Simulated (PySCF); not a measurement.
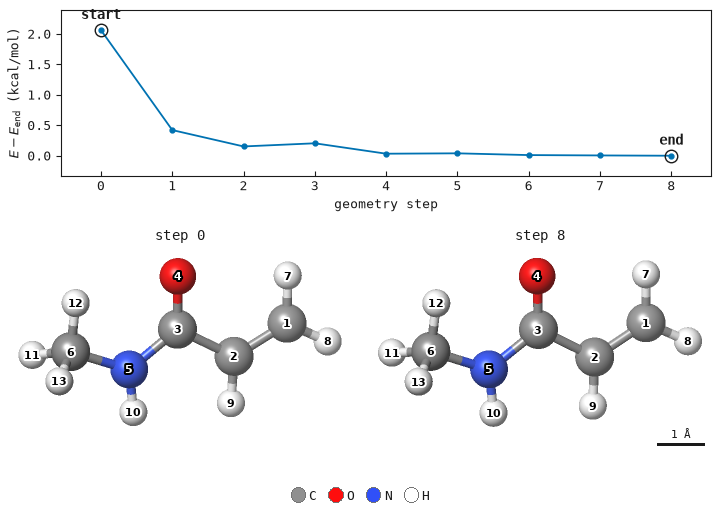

First and last geometry of a relaxation of C4H7NO, with the history of the run. The picture is a ball-and-stick view, seen at a tilt.

The start comes from GFN2-xTB. Its atoms were then displaced at random by about 0.01 Å.

Theory: PBE0-D3(BJ)/def2-SVP geometry optimisation, gas phase in PySCF. 

### Read the history and describe the run.

It converged. The largest move after the best rigid fit is that of H9, 0.068 Å. Largest moves by element: H 0.068 Å, C 0.033 Å, O 0.017 Å, N 0.004 Å. Near-neighbour distances that change, for instance: C2–H9 1.063 → 1.096 Å, N5–H10 0.989 → 1.010 Å, C1–H7 1.075 → 1.094 Å, C6–H11 1.085 → 1.103 Å. Among the angles between lasting bonds that change: O4–C3–N5 125.7° → 123.2°, C2–C3–O4 120.7° → 122.7°. After 8 geometry steps the energy has fallen by 2.06 kcal/mol.

Cost: the PBE0-D3(BJ)/def2-SVP geometry optimisation behind this (13 atoms in its input) took 72 s of wall time on one thread of AMD EPYC 7R43, with a peak memory of 0.51 GiB. The host was shared with other jobs.
